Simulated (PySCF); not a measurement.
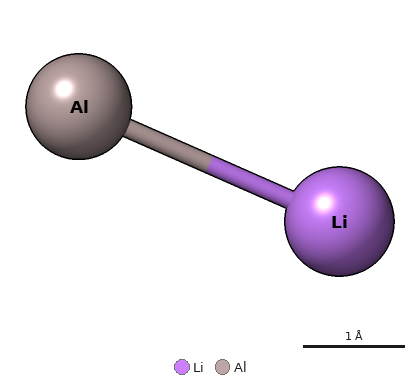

A diatomic species, drawn at its PBE0/aug-cc-pVDZ(-PP) (UKS) bond length. The species has charge −1 and is a spin doublet. Singly occupied orbitals: π↑. Program: PySCF 2.14.0; Li aug-cc-pVDZ, Al aug-cc-pV(D+d)Z; non-relativistic.

Give the equilibrium distance, the harmonic wavenumber and the dissociation energy to ground-configuration atoms with M06-2X/aug-cc-pVDZ(-PP) (UKS); M06/aug-cc-pVDZ(-PP) (UKS); MP2/aug-cc-pVDZ(-PP) (ROHF); PBE0/aug-cc-pVDZ(-PP) (UKS); r2SCAN/aug-cc-pVDZ(-PP) (UKS).

The species is AlLi(-).

```
                        level  r_e (Å)  ω_e (cm⁻¹)  D_e (eV)
M06-2X/aug-cc-pVDZ(-PP) (UKS)    2.852         260      1.09
   M06/aug-cc-pVDZ(-PP) (UKS)    2.854         259      1.08
  MP2/aug-cc-pVDZ(-PP) (ROHF)    2.860         273      0.92
  PBE0/aug-cc-pVDZ(-PP) (UKS)    2.872         253      1.21
r2SCAN/aug-cc-pVDZ(-PP) (UKS)    2.877         253      1.35
```

The determinant isn't a pure spin state (⟨S²⟩ up to 1.38).
